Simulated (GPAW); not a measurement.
# 1T-TiS2 monolayer: work function by functional and basis

Wanted: work functions and dipole of 1T-TiS2 monolayer, with the cost of each level.

Main program and level: GPAW 26.7.0; GPAW, PAW setups; layer in a repeated cell with vacuum, relaxation of atoms and in-plane cell, in the first sound run; inputs show where later runs differ.

### Step 1. Starting point

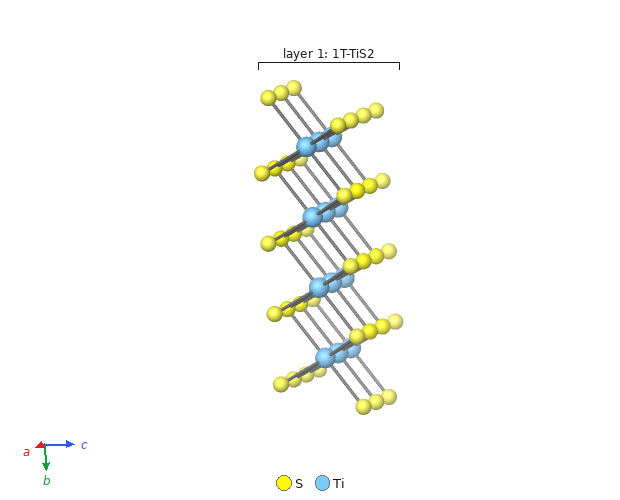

Start, viewed from the side, with the c axis across the page; sulfur yellow, titanium blue. 2×3×1 cells are drawn. Some periodic images of atoms are drawn too.

The cell holds 3 atoms: 2 S and 1 Ti. Cell: a = 3.410 Å, b = 3.410 Å, c = 21.114 Å, α = 90.0°, β = 90.0°, γ = 120.0°. Vacuum lies along c.

### Step 2. Relaxing the atoms

The atoms are relaxed first, since the surface dipole, and with it the work function, follows the positions of the outer layers.

run.py reads:

```python
import json
import numpy as np
from ase import Atoms
from ase.filters import FrechetCellFilter
from ase.optimize import BFGS
from gpaw import GPAW, PW

slab = Atoms(
    ['S', 'Ti', 'S'],
    positions=[
        [1.70500, 0.98438, 9.00000],
        [0.00000, 0.00000, 10.55694],
        [-0.00000, 1.96876, 12.11388]],
    cell=[[3.41, 0.0, 0.0], [-1.705, 2.95315, 0.0], [0.0, 0.0, 21.1139]],
    pbc=[True, True, True])

slab.calc = GPAW(mode=PW(600), xc='PBE', kpts={'size': (9, 9, 1), 'gamma': True},
                 occupations={'name': 'fermi-dirac', 'width': 0.05}, nbands='160%',
                 convergence={'density': 1e-05}, maxiter=200,
                 symmetry={'tolerance': 1e-3}, txt='slab.txt')
result = {}
# The in-plane cell is free; stress needs a cell that repeats along all three vectors
path = []
opt = BFGS(FrechetCellFilter(slab, mask=[1, 1, 0, 0, 0, 1]), maxstep=0.2)
opt.attach(lambda: path.append((slab.get_potential_energy(), slab.positions.tolist(), slab.get_forces().tolist())))
result['relaxed'] = bool(opt.run(fmax=0.02, steps=45))
result['path'] = path
result['cell'] = slab.cell.tolist()
print('in-plane lattice', slab.cell.cellpar().round(4)[[0, 1, 5]])
energy = slab.get_potential_energy()
fermi = slab.calc.get_fermi_level()
v = slab.calc.get_electrostatic_potential().mean((0, 1)) - fermi
n = slab.calc.get_pseudo_density().mean((0, 1))
L = slab.cell[2, 2]
z = np.arange(len(v)) * L / len(v)
low, high = slab.positions[:, 2].min(), slab.positions[:, 2].max()
below, above = np.interp([low - 6.8, high + 6.8], z, v)
slopes = [np.interp(x, z, np.gradient(v, z)) for x in (low - 6.8, high + 6.8)]
eps = np.array([[slab.calc.get_eigenvalues(k, s) for k in range(len(slab.calc.get_ibz_k_points()))]
                for s in range(slab.calc.get_number_of_spins())]) - fermi
top, bottom = eps[eps < 0].max(), eps[eps > 0].min()
dipole = slab.get_dipole_moment()[2]
print(f'energy {energy:.4f} eV, Fermi level {fermi:.4f} eV, dipole {dipole:.5f} e A')
print(f'potential 6.8 A off the faces, from the Fermi level: lower {below:.4f} eV, upper {above:.4f} eV')
print(f'slope of the potential there: lower {slopes[0]:.5f}, upper {slopes[1]:.5f} eV/A')
print(f'nearest levels on the mesh: {top:.4f} and {bottom:.4f} eV')
print('magnetic moment', round(slab.get_magnetic_moment(), 3))
result.update(energy=energy, fermi=fermi, dipole=dipole, below=below, above=above, slopes=slopes, edges=[top, bottom],
              z=z.tolist(), v=v.tolist(), n=n.tolist(), positions=slab.positions.tolist(),
              forces=slab.get_forces(apply_constraint=False).tolist(), moments=slab.get_magnetic_moments().tolist())
json.dump(result, open('result.json', 'w'))
```

The run is started by

```sh
OMP_NUM_THREADS=1 OPENBLAS_NUM_THREADS=1 python run.py
```

Log:

```text
Step          Energy          fmax
BFGS:    0      -18.553650        1.443075
BFGS:    1      -18.617056        1.200737
BFGS:    2      -18.731148        0.331928
BFGS:    3      -18.736279        0.179071
BFGS:    4      -18.737965        0.153490
BFGS:    5      -18.747688        0.044700
BFGS:    6      -18.748271        0.009571
in-plane lattice [  3.4083   3.4083 120.    ]
energy -18.7454 eV, Fermi level -2.6349 eV, dipole -0.00019 e A
potential 6.8 A off the faces, from the Fermi level: lower 5.7831 eV, upper 5.7839 eV
slope of the potential there: lower -0.00015, upper -0.00017 eV/A
nearest levels on the mesh: -0.5464 and 0.0154 eV
magnetic moment 0.0
```

Elapsed: 2.7 min, on 1 thread of Arm Neoverse V2, shared host; peak memory 0.32 GiB.

Numbers from this step:

```yaml
dipole_along_the_normal: -1.90e-4 e·Å
levels_nearest_the_fermi_level_on_the_mesh: -0.5464, 0.01542 eV from the Fermi level
```

Table of electrostatic potential energy of an electron (without an applied field's), less the Fermi level, planar mean by z:

| z (Å) | electrostatic potential energy of an electron (without an applied field's), less the Fermi level, planar mean (eV) |
| --- | --- |
| 0 | 5.78 |
| 1 | 5.78 |
| 2 | 5.78 |
| 3 | 5.78 |
| 4 | 5.78 |
| 5 | 5.78 |
| 6 | 5.78 |
| 7 | 5.73 |
| 8 | 4.53 |
| 9 | -13.9 |
| 10 | -6.63 |
| 11 | -8.30 |
| 12 | -15.6 |
| 13 | 3.98 |
| 14 | 5.71 |
| 15 | 5.78 |
| 16 | 5.78 |
| 17 | 5.78 |
| 18 | 5.78 |
| 19 | 5.78 |
| 20 | 5.78 |
| 21 | 5.78 |

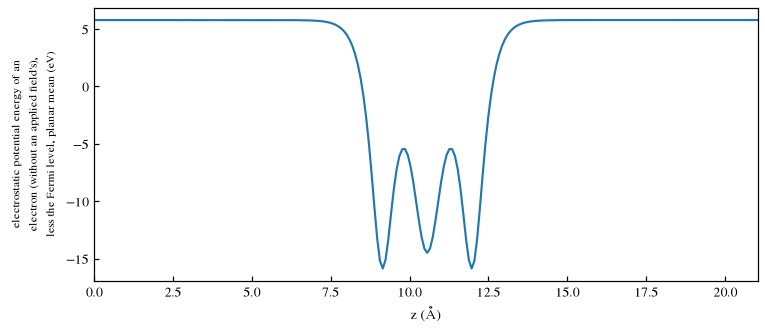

Electrostatic potential energy of an electron (without an applied field's), less the Fermi level, planar mean, plotted against z.

Pseudo valence density, planar mean against z:

| z (Å) | pseudo valence density, planar mean (e/Å³) |
| --- | --- |
| 4 | 0 |
| 6 | 1.3e-4 |
| 8 | 0.0721 |
| 10 | 0.534 |
| 12 | 0.359 |
| 14 | 0.00427 |
| 16 | 8.2e-6 |

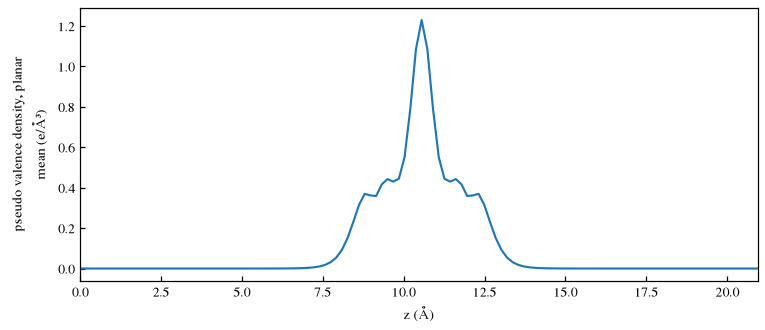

Pseudo valence density, planar mean against z.

The relaxation lowered the energy of the cell by 0.195 eV (energies extrapolated to zero smearing; the optimiser's log prints free energies). The largest force left on a free atom is 0.0096 eV/Å.

### Step 3. Plane waves, PBE

With the geometry fixed, the planar mean of the potential gives the vacuum level on each side.

This step: GPAW, PAW setups; slab in vacuum (GPAW 26.7.0).

The cell differs from the one that the last finished run ended in (c 21.114 → 20.854 Å).

run.py, as its differences from that of step 2:

```diff
@@ -3,4 +3,2 @@
 from ase import Atoms
-from ase.filters import FrechetCellFilter
-from ase.optimize import BFGS
 from gpaw import GPAW, PW
@@ -10,21 +8,14 @@
     positions=[
-        [1.70500, 0.98438, 9.00000],
-        [0.00000, 0.00000, 10.55694],
-        [-0.00000, 1.96876, 12.11388]],
-    cell=[[3.41, 0.0, 0.0], [-1.705, 2.95315, 0.0], [0.0, 0.0, 21.1139]],
-    pbc=[True, True, True])
+        [1.70414, 0.98388, 9.00000],
+        [0.00000, -0.00000, 10.42712],
+        [-0.00000, 1.96777, 11.85425]],
+    cell=[[3.40828, 0.0, 0.0], [-1.70414, 2.95166, 0.0], [0.0, 0.0, 20.8542]],
+    pbc=[True, True, False])
 
-slab.calc = GPAW(mode=PW(600), xc='PBE', kpts={'size': (9, 9, 1), 'gamma': True},
+slab.calc = GPAW(mode=PW(400), xc='PBE', kpts={'size': (9, 9, 1), 'gamma': True},
                  occupations={'name': 'fermi-dirac', 'width': 0.05}, nbands='160%',
                  convergence={'density': 1e-05}, maxiter=200,
+                 poissonsolver={'dipolelayer': 'xy'},
                  symmetry={'tolerance': 1e-3}, txt='slab.txt')
 result = {}
-# The in-plane cell is free; stress needs a cell that repeats along all three vectors
-path = []
-opt = BFGS(FrechetCellFilter(slab, mask=[1, 1, 0, 0, 0, 1]), maxstep=0.2)
-opt.attach(lambda: path.append((slab.get_potential_energy(), slab.positions.tolist(), slab.get_forces().tolist())))
-result['relaxed'] = bool(opt.run(fmax=0.02, steps=45))
-result['path'] = path
-result['cell'] = slab.cell.tolist()
-print('in-plane lattice', slab.cell.cellpar().round(4)[[0, 1, 5]])
 energy = slab.get_potential_energy()
```

Log:

```text
energy -18.6662 eV, Fermi level -2.5956 eV, dipole 0.00045 e A
potential 6.8 A off the faces, from the Fermi level: lower 5.7885 eV, upper 5.7804 eV
slope of the potential there: lower -0.00003, upper 0.00003 eV/A
nearest levels on the mesh: -0.5474 and 0.0138 eV
magnetic moment 0.0
```

Run time: 14 s. Hardware: 1 thread; peak memory 0.18 GiB.

This step gave:

* dipole along the normal: 4.52e-4 e·Å
* levels nearest the Fermi level on the mesh: -0.5474, 0.01380 eV from the Fermi level
* upper work function: 5.780 eV
* lower work function: 5.788 eV

The electrostatic potential energy of an electron (without an applied field's), less the Fermi level, planar mean by z:

| z (Å) | electrostatic potential energy of an electron (without an applied field's), less the Fermi level, planar mean (eV) |
| --- | --- |
| 0 | 5.78 |
| 1 | 5.79 |
| 2 | 5.79 |
| 3 | 5.79 |
| 4 | 5.79 |
| 5 | 5.79 |
| 6 | 5.78 |
| 7 | 5.71 |
| 8 | 3.88 |
| 9 | -15.6 |
| 10 | -8.59 |
| 11 | -6.48 |
| 12 | -13.4 |
| 13 | 4.58 |
| 14 | 5.73 |
| 15 | 5.78 |
| 16 | 5.78 |
| 17 | 5.78 |
| 18 | 5.78 |
| 19 | 5.78 |
| 20 | 5.78 |

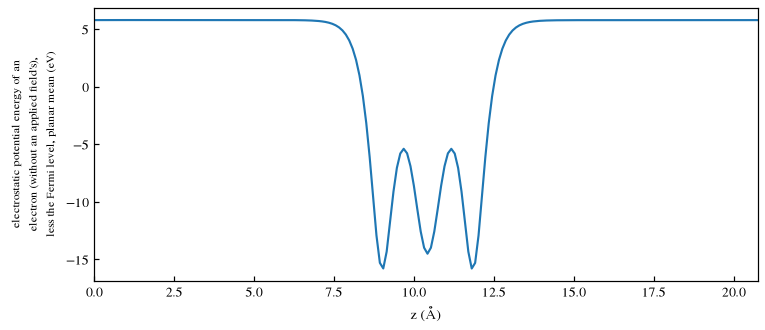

Electrostatic potential energy of an electron (without an applied field's), less the Fermi level, planar mean against z.

The pseudo valence density, planar mean by z:

| z (Å) | pseudo valence density, planar mean (e/Å³) |
| --- | --- |
| 4 | 0 |
| 6 | 1.9e-4 |
| 8 | 0.107 |
| 10 | 0.673 |
| 12 | 0.360 |
| 14 | 0.00283 |
| 16 | 5.7e-6 |

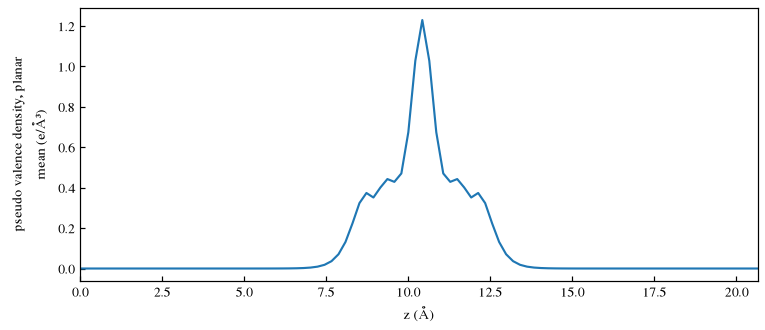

Pseudo valence density, planar mean, plotted against z.

The potential is flat to 3.0e-5 eV/Å where it is read, so the vacuum is wide enough.

### Step 4. Self-consistent run: xc = "RPBE"

The same geometry under RPBE, to see how far the functional moves the levels against the vacuum.

run.py, as its differences from that of step 3:

```diff
@@ -14,3 +14,3 @@
 
-slab.calc = GPAW(mode=PW(400), xc='PBE', kpts={'size': (9, 9, 1), 'gamma': True},
+slab.calc = GPAW(mode=PW(400), xc='RPBE', kpts={'size': (9, 9, 1), 'gamma': True},
                  occupations={'name': 'fermi-dirac', 'width': 0.05}, nbands='160%',
```

Log:

```text
energy -17.6795 eV, Fermi level -2.5060 eV, dipole 0.00045 e A
potential 6.8 A off the faces, from the Fermi level: lower 5.7016 eV, upper 5.6935 eV
slope of the potential there: lower -0.00003, upper 0.00003 eV/A
nearest levels on the mesh: -0.0093 and 0.0907 eV
magnetic moment 0.0
```

The job ended after 15 s (1 thread; peak memory 0.18 GiB).

This step gave:

| Property | Result |
| --- | --- |
| levels nearest the Fermi level on the mesh | -0.009259, 0.09071 eV from the Fermi level |
| upper work function | 5.694 eV |
| lower work function | 5.702 eV |

Electrostatic potential energy of an electron (without an applied field's), less the Fermi level, planar mean against z:

| z (Å) | electrostatic potential energy of an electron (without an applied field's), less the Fermi level, planar mean (eV) |
| --- | --- |
| 0 | 5.70 |
| 2 | 5.70 |
| 4 | 5.70 |
| 6 | 5.70 |
| 8 | 3.80 |
| 10 | -8.70 |
| 12 | -13.5 |
| 14 | 5.64 |
| 16 | 5.69 |
| 18 | 5.69 |
| 20 | 5.69 |

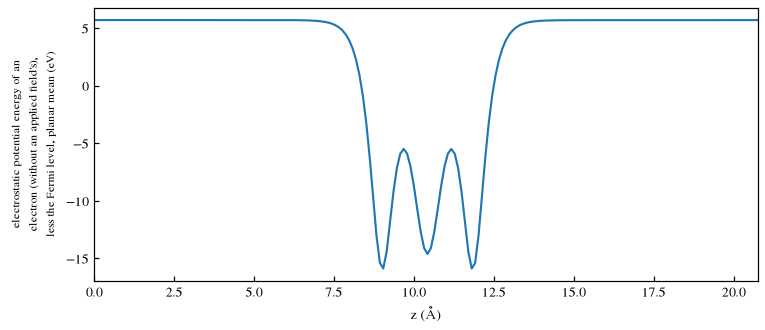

Electrostatic potential energy of an electron (without an applied field's), less the Fermi level, planar mean, plotted against z.

Pseudo valence density, planar mean against z:

| z (Å) | pseudo valence density, planar mean (e/Å³) |
| --- | --- |
| 4 | 0 |
| 6 | 2.0e-4 |
| 8 | 0.107 |
| 10 | 0.673 |
| 12 | 0.360 |
| 14 | 0.00286 |
| 16 | 6.2e-6 |

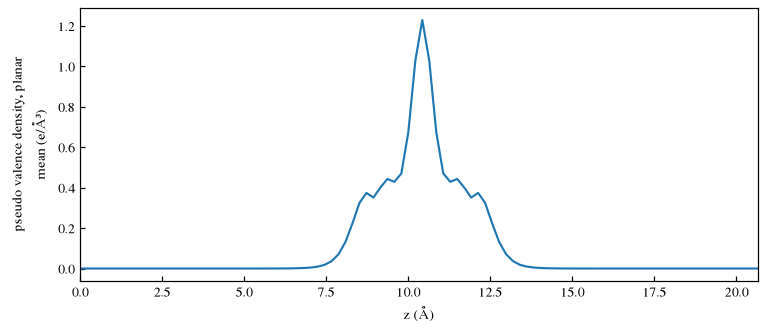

Pseudo valence density, planar mean, plotted against z.

Force by atom:

| atom | x (eV/Å) | y (eV/Å) | z (eV/Å) | size |
| --- | --- | --- | --- | --- |
| S1 | 0.000 | 0.000 | -0.195 | 0.195 |
| Ti2 | 0.000 | 0.000 | 0.000 | 0.000 |
| S3 | 0.000 | 0.000 | 0.195 | 0.195 |

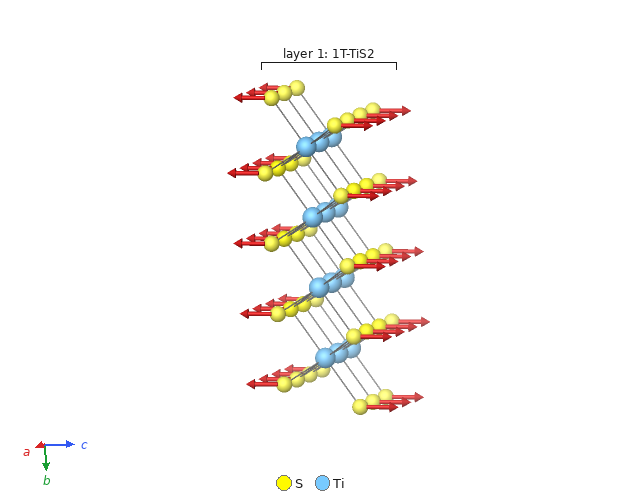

Force as arrows, the longest 0.195 eV/Å. 2×3×1 cells are drawn. Some periodic images of atoms are drawn too.

The upper face's work function is 5.694 eV, against 5.780 eV in the first plane-wave PBE run at this geometry.

### Step 5. Self-consistent run: xc = "revPBE"

The same geometry under revPBE, to see how far the functional moves the levels against the vacuum.

run.py, as its differences from that of step 4:

```diff
@@ -14,3 +14,3 @@
 
-slab.calc = GPAW(mode=PW(400), xc='RPBE', kpts={'size': (9, 9, 1), 'gamma': True},
+slab.calc = GPAW(mode=PW(400), xc='revPBE', kpts={'size': (9, 9, 1), 'gamma': True},
                  occupations={'name': 'fermi-dirac', 'width': 0.05}, nbands='160%',
```

Log:

```text
energy -17.8103 eV, Fermi level -2.5107 eV, dipole 0.00045 e A
potential 6.8 A off the faces, from the Fermi level: lower 5.6989 eV, upper 5.6908 eV
slope of the potential there: lower -0.00003, upper 0.00003 eV/A
nearest levels on the mesh: -0.0032 and 0.0870 eV
magnetic moment 0.0
```

Wall time 15 s (1 thread); peak memory 0.18 GiB.

This step gave:

```
levels nearest the Fermi level on the mesh : -0.003160, 0.08695 eV from the Fermi level
upper work function                        : 5.691 eV
lower work function                        : 5.699 eV
```

Electrostatic potential energy of an electron (without an applied field's), less the Fermi level, planar mean against z:

| z (Å) | electrostatic potential energy of an electron (without an applied field's), less the Fermi level, planar mean (eV) |
| --- | --- |
| 0 | 5.69 |
| 2 | 5.70 |
| 4 | 5.70 |
| 6 | 5.70 |
| 8 | 3.81 |
| 10 | -8.67 |
| 12 | -13.5 |
| 14 | 5.64 |
| 16 | 5.69 |
| 18 | 5.69 |
| 20 | 5.69 |

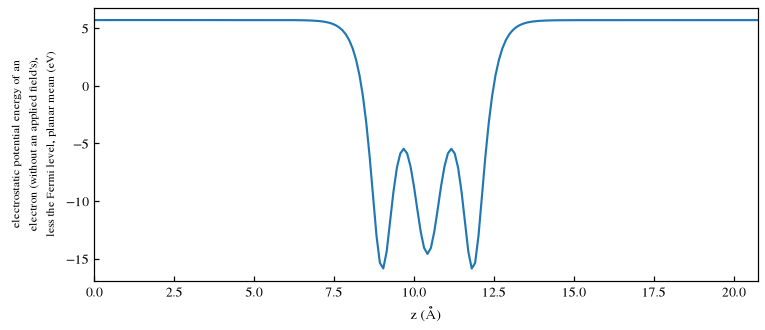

Electrostatic potential energy of an electron (without an applied field's), less the Fermi level, planar mean, plotted against z.

The upper face's work function is 5.691 eV, against 5.780 eV in the first plane-wave PBE run at this geometry.

### Step 6. OptPBE vdW: xc = "optPBE-vdW"

The same geometry under optPBE-vdW, to see how far the functional moves the levels against the vacuum (the van der Waals functionals take revPBE setups).

run.py, as its differences from that of step 5:

```diff
@@ -14,3 +14,3 @@
 
-slab.calc = GPAW(mode=PW(400), xc='revPBE', kpts={'size': (9, 9, 1), 'gamma': True},
+slab.calc = GPAW(mode=PW(400), xc='optPBE-vdW', kpts={'size': (9, 9, 1), 'gamma': True},
                  occupations={'name': 'fermi-dirac', 'width': 0.05}, nbands='160%',
```

Log:

```text
energy -37.2245 eV, Fermi level -2.7634 eV, dipole 0.00045 e A
potential 6.8 A off the faces, from the Fermi level: lower 5.9988 eV, upper 5.9907 eV
slope of the potential there: lower -0.00003, upper 0.00003 eV/A
nearest levels on the mesh: -0.0060 and 0.0890 eV
magnetic moment 0.0
```

The job ended after 24 s (1 thread; peak memory 0.31 GiB).

Numbers from this step:

| Property | Result |
| --- | --- |
| dipole along the normal | 4.51e-4 e·Å |
| levels nearest the Fermi level on the mesh | -0.005987, 0.08898 eV from the Fermi level |
| upper work function | 5.991 eV |
| lower work function | 5.999 eV |

The upper face's work function is 5.991 eV, against 5.780 eV in the first plane-wave PBE run at this geometry.

### Step 7. Self-consistent run: xc = "vdW-DF2"

The same geometry under vdW-DF2, to see how far the functional moves the levels against the vacuum (the van der Waals functionals take revPBE setups).

run.py, as its differences from that of step 6:

```diff
@@ -14,3 +14,3 @@
 
-slab.calc = GPAW(mode=PW(400), xc='optPBE-vdW', kpts={'size': (9, 9, 1), 'gamma': True},
+slab.calc = GPAW(mode=PW(400), xc='vdW-DF2', kpts={'size': (9, 9, 1), 'gamma': True},
                  occupations={'name': 'fermi-dirac', 'width': 0.05}, nbands='160%',
```

Log:

```text
energy -113.7792 eV, Fermi level -2.8752 eV, dipole 0.00045 e A
potential 6.8 A off the faces, from the Fermi level: lower 6.1477 eV, upper 6.1396 eV
slope of the potential there: lower -0.00004, upper 0.00004 eV/A
nearest levels on the mesh: -0.0270 and 0.1031 eV
magnetic moment 0.0
```

The job ended after 26 s (1 thread; peak memory 0.31 GiB).

This step gave:

```yaml
levels_nearest_the_fermi_level_on_the_mesh: -0.02696, 0.1031 eV from the Fermi level
upper_work_function: 6.140 eV
lower_work_function: 6.148 eV
```

The upper face's work function is 6.140 eV, against 5.780 eV in the first plane-wave PBE run at this geometry.

### Step 8. Self-consistent run: xc = "LDA"

The same geometry under LDA, to see how far the functional moves the levels against the vacuum.

run.py, as its differences from that of step 7:

```diff
@@ -14,3 +14,3 @@
 
-slab.calc = GPAW(mode=PW(400), xc='vdW-DF2', kpts={'size': (9, 9, 1), 'gamma': True},
+slab.calc = GPAW(mode=PW(400), xc='LDA', kpts={'size': (9, 9, 1), 'gamma': True},
                  occupations={'name': 'fermi-dirac', 'width': 0.05}, nbands='160%',
```

Log:

```text
energy -20.5972 eV, Fermi level -2.8368 eV, dipole 0.00045 e A
potential 6.8 A off the faces, from the Fermi level: lower 6.0231 eV, upper 6.0151 eV
slope of the potential there: lower -0.00003, upper 0.00003 eV/A
nearest levels on the mesh: -0.5098 and 0.0541 eV
magnetic moment 0.0
```

Run time: 13 s. Hardware: 1 thread; peak memory 0.18 GiB.

This step gave:

```
levels nearest the Fermi level on the mesh : -0.5098, 0.05413 eV from the Fermi level
upper work function                        : 6.015 eV
lower work function                        : 6.023 eV
```

The upper face's work function is 6.015 eV, against 5.780 eV in the first plane-wave PBE run at this geometry.

### Step 9. Real-space grid: mode = "fd"

A real-space grid is a second complete basis, so it checks the plane-wave result.

run.py, as its differences from that of step 8:

```diff
@@ -3,3 +3,3 @@
 from ase import Atoms
-from gpaw import GPAW, PW
+from gpaw import GPAW
 
@@ -14,3 +14,3 @@
 
-slab.calc = GPAW(mode=PW(400), xc='LDA', kpts={'size': (9, 9, 1), 'gamma': True},
+slab.calc = GPAW(mode='fd', h=0.18, xc='PBE', kpts={'size': (9, 9, 1), 'gamma': True},
                  occupations={'name': 'fermi-dirac', 'width': 0.05}, nbands='160%',
```

Log:

```text
energy -18.7010 eV, Fermi level -5.7843 eV, dipole 0.00045 e A
potential 6.8 A off the faces, from the Fermi level: lower 5.7884 eV, upper 5.7803 eV
slope of the potential there: lower -0.00000, upper 0.00000 eV/A
nearest levels on the mesh: -0.5448 and 0.0158 eV
magnetic moment 0.0
```

The job ended after 45 s (1 thread; peak memory 0.36 GiB).

Numbers from this step:

```yaml
dipole_along_the_normal: 4.47e-4 e·Å
levels_nearest_the_fermi_level_on_the_mesh: -0.5448, 0.01577 eV from the Fermi level
upper_work_function: 5.780 eV
lower_work_function: 5.788 eV
```

The upper face's work function is 5.780 eV, against 5.780 eV in the first plane-wave PBE run at this geometry.

(Part 1 of 2 ends here.)

[Logs are printed without paths, hosts, clocks, repeated set-up lines and the standing remarks that a program may print on its own settings, such as how far it seeks lower states.]

[Hosts, paths, dates, database ids (printed as entryN), source tags and the programs' standing remarks are cut or masked in the printed files.]
